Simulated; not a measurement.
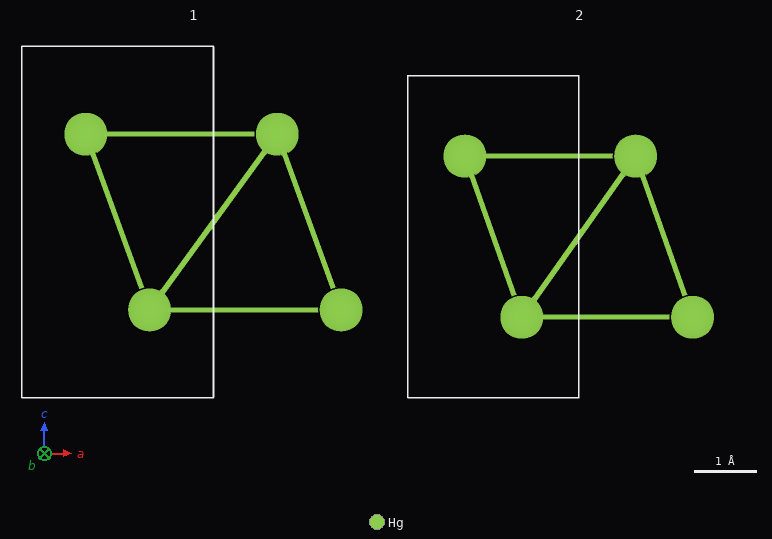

Two geometries of solid Hg (built on the hcp type) (coarse preliminary run), drawn at one scale. One is the start of a relaxation, the other its converged end. Style: ball-and-stick. Shown: the cell of the calculation, repeated 2 × 1 × 1 with one cell outlined, along the b axis.

Method: DFT PBE, scalar-relativistic, plane waves, PAW. (plane-wave cutoff 600 eV; k-point mesh 8 × 8 × 4; occupations gaussian; smearing width 0.05 eV; no spin polarisation; cell and atoms relaxed; force threshold 0.03 eV/Å; at most 60 steps)

Q: Which geometry has the lower energy?

A: Structure 1 is the relaxed one. Over 7 accepted moves (8 points after the start) the energy falls by 111 meV per atom. All forces vanish by symmetry, so only the cell relaxes. The pressure goes from 7.05 to 0.05 GPa. The SCF was repeated once at an unchanged geometry on a basis and grid sized afresh for the cell, which shifted the energy by 0.4 meV per atom at most. The atoms keep their places relative to the cell (all moves are under 0.005 Å). Cell: a = b 3.192 → 3.579 Å (+12.1 %), c 5.213 → 5.687 Å (+9.1 %). Volume +37.2 %. Among the contacts that change: Hg–Hg 3.192 → 3.579 Å, Hg–Hg 3.192 → 3.515 Å. The space group stays P6_3/mmc (No. 194).

The PBE cell relaxation behind this (2 atoms in its input) took 16 s (wall time) on 2 threads (processor not recorded). The program was a development build.
